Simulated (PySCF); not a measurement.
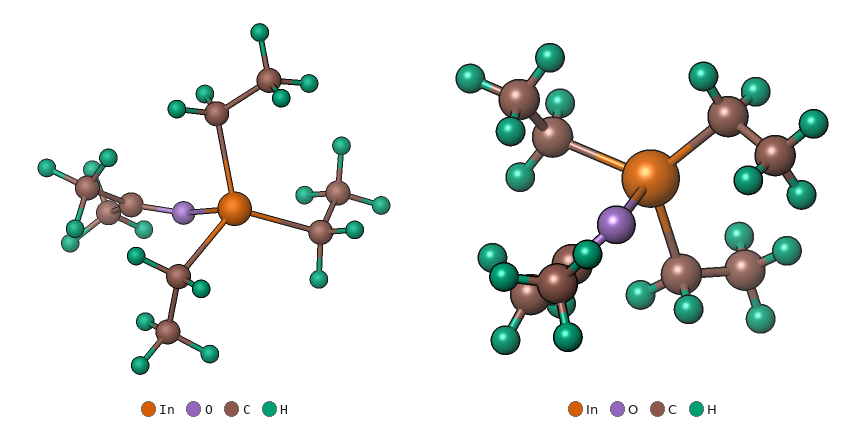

Both panels show the same species.

The computed structure is the end point of a PBE0-D3(BJ)/def2-SVP optimisation. No frequency run is at hand to confirm it as a minimum.

Question: Give the formula.

Answer: C9H21InO, 32 atoms: 9 carbon, 21 hydrogen, 1 indium and 1 oxygen.

Question: Which point group does it belong to?

Answer: C1.

Question: How many bonds of each kind are drawn?

Answer: 21 C–H, 5 C–C, 3 C–In, 1 In–O, 1 C–O. Sticks follow a distance rule.

Run time: the PBE0-D3(BJ)/def2-SVP geometry optimisation behind this (32 atoms in its input) needed 11 min (wall time) on 2 threads of Intel Xeon Platinum 8259CL, with a peak memory of 2.2 GiB. The host was shared with other jobs.
